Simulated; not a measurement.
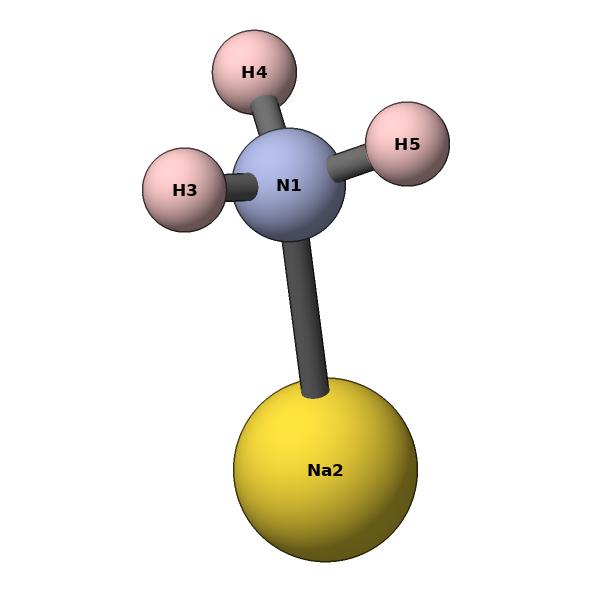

The questions are on Mulliken charges. The species has charge +1 and is a spin singlet. The geometry was computed by an optimisation with PBE0-D4/def2-TZVP. No frequency run is at hand to confirm it as a minimum. Level of theory: RKS PBE0-D4/def2-TZVP.

Give the Mulliken charges atom by atom.

```
atom  value (e)
  N1      −0.80
 Na2       0.92
  H3       0.29
  H4       0.29
  H5       0.29
```

Mulliken values depend strongly on the basis set and can even reverse the polarity of a bond.

The PBE0-D4/def2-TZVP run behind this (5 atoms in its input) took 2.9 s (wall time) on 2 threads of Intel Xeon Platinum 8488C. The host was shared, and the program was a development build.
